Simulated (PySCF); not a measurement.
C3H11NOSi2

```xyz
18

C    -0.5637   -1.8578   -0.0661
C    -1.0500   -0.6250   -0.0850
C    -2.5121   -0.3721   -0.3030
Si    0.0398    0.8875    0.2013
N    -0.2446    1.9889   -1.0949
O     1.6178    0.5169    0.1556
Si    2.9577   -0.1985   -0.3905
H     0.4860   -2.0445    0.0900
H    -1.1863   -2.7299   -0.2086
H    -2.6586    0.1766   -1.2325
H    -2.9127    0.2369    0.5063
H    -3.0747   -1.3023   -0.3571
H    -0.1185    1.4195    1.5620
H     0.4103    2.7433   -1.2269
H    -1.1822    2.3140   -1.2614
H     2.6719   -0.9541   -1.6096
H     3.9065    0.8847   -0.6467
H     3.4045   -1.0778    0.6905
```

Geometry: GFN2-xTB.

The calculation used PySCF 2.14.0, PBE0/pcSseg-1, SCF density, gas phase, non-relativistic.

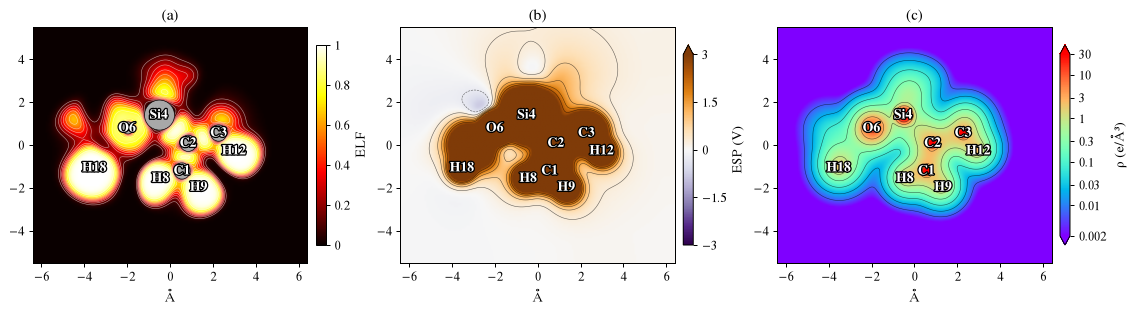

Figure 1. (a) electron localisation function; (b) electrostatic potential; (c) electron density on the plane of atoms C2, C3 and H12. Grey discs cover the atomic cores in the ELF map.

Question: What do the fields say about this system?

Answer:
- The plane passes through C, Si, O and H nuclei.
- C–C (1.33 Å): the density is about 2.3 e/Å³ at the midpoint; the ELF peaks at about 0.95 between the atoms; a short, multiple covalent bond.
- Si–O (1.62 Å): the density is about 1.1 e/Å³ at the midpoint; the ELF peaks at about 0.85 between the atoms; a short, strongly polar bond.
- C–Si (1.89 Å): the density is about 0.97 e/Å³ at the midpoint; the ELF peaks at about 1 between the atoms: a shared electron pair.
- C–C (1.50 Å): ρ is about 1.7 e/Å³ halfway; the ELF peaks at about 0.95 between the atoms, as expected for localised, covalent bonding.
- C–H (1.08 Å): the density is about 2 e/Å³ at the midpoint; the ELF climbs to about 1 towards the hydrogen, as it does in any bond to H (a covalent bond by its length).
- The ELF also peaks beside O6, away from the bonds: lone-pair regions.
- In this plane, outside the dense part of the molecule, the potential is most negative (−0.8 V) near O6.

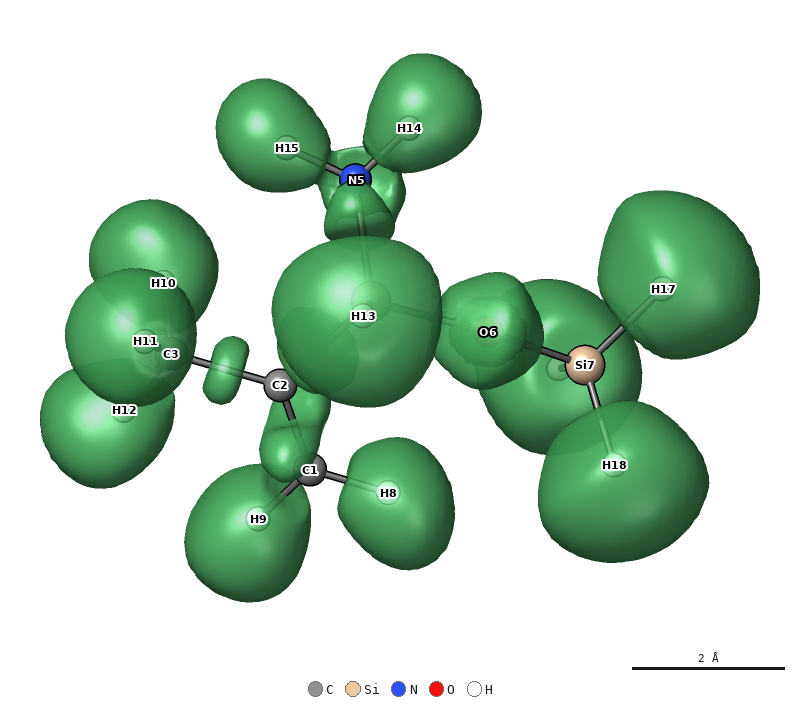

Figure 2. Isosurface of the electron localisation function at 0.8 (green), seen at a tilt. Core shells and regions of very low density are left out.

Question: Describe the localisation domains.

Answer: At this value the surface marks out two regions between bonded C–C atoms (shared pairs), one region between bonded C–Si atoms (shared pairs), nine regions around hydrogen nuclei, one region wrapped around O (its lone pairs, merged into a ring or cap) and one joined region spread over several atoms (H, N), in which their bonds and any lone pairs are merged. Profiles from the grid: Si–O (1.61 Å): the ELF peaks at about 0.85 between the atoms, as expected for a polar covalent bond.

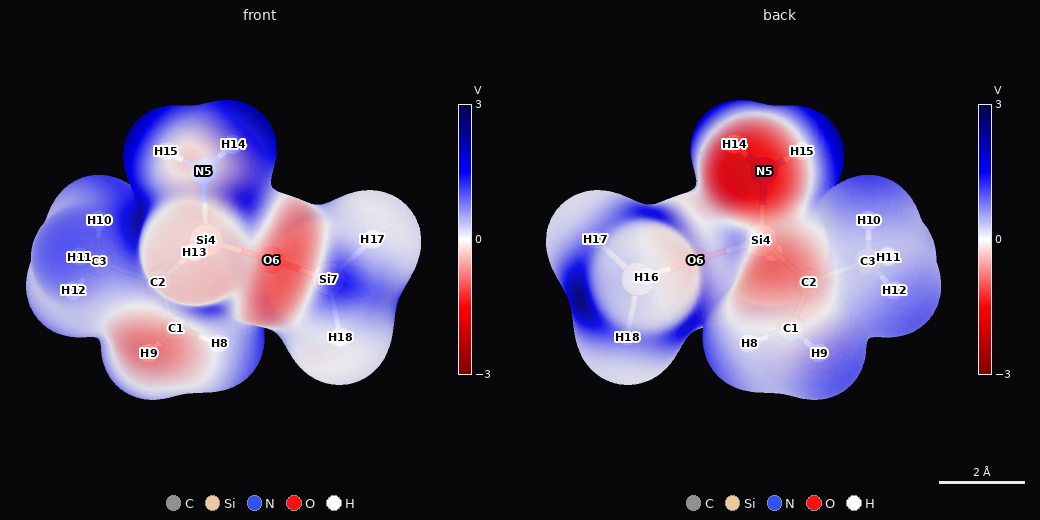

Figure 3. The electrostatic potential painted on the density surface at 0.004 e/bohr³, seen from the front and from behind; red is negative and blue positive.

Question: Which sites attract a positive test charge, and which a negative one?

Answer: A positive charge is drawn to the negative regions and a negative charge to the positive ones. The most negative region (about −1.7 V) lies over N5, the most positive (about +2.2 V) over Si4, Si7 and H15. N5 is a likely acceptor of a hydrogen bond.

The PBE0/pcSseg-1 NMR shielding run behind this (18 atoms in its input) needed 61 s (wall time) on one thread of Arm Neoverse V1, with a peak memory of 0.76 GiB. The host was shared, so the time is rough.
